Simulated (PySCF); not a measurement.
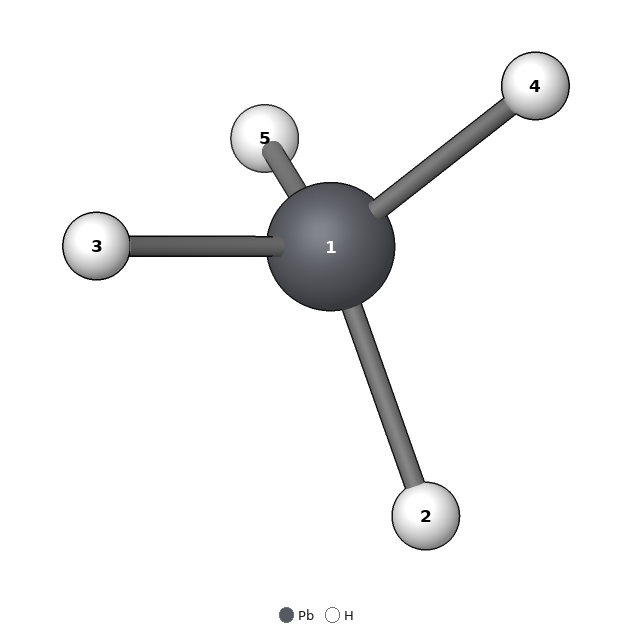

Numbered structure. Computed geometry: PBE0/x2c-TZVP (spin-free X2C) optimisation.

List the bonds and their lengths.

```json
{"bond": "Pb1–H2", "length (Å)": "1.746"}
{"bond": "Pb1–H3", "length (Å)": "1.746"}
{"bond": "Pb1–H4", "length (Å)": "1.746"}
{"bond": "Pb1–H5", "length (Å)": "1.746"}
```

The run behind this (5 atoms in its input) took 60 s on 4 threads (processor not recorded).
